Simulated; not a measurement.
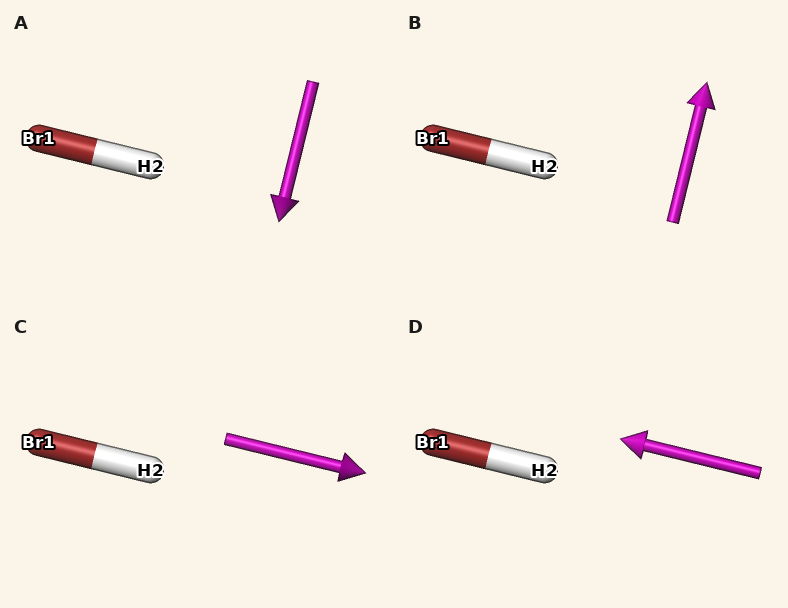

The same molecule four times, each with an arrow. The computed structure is the end point of a PBE0-D4/def2-TZVP optimisation. Properties computed with RKS PBE0-D4/def2-TZVP.

> Which arrow points along the dipole moment, from the negative to the positive end?

C. The dipole moment is 0.95 D; it points from the side of Br1 to the side of H2 (the outermost atoms at the two ends).

Time and hardware: the PBE0-D4/def2-TZVP relaxation behind this (2 atoms in its input) took 0.85 s (wall time) on 4 threads of Arm Neoverse V2. The host was shared, so the time is rough. The program was a development build.
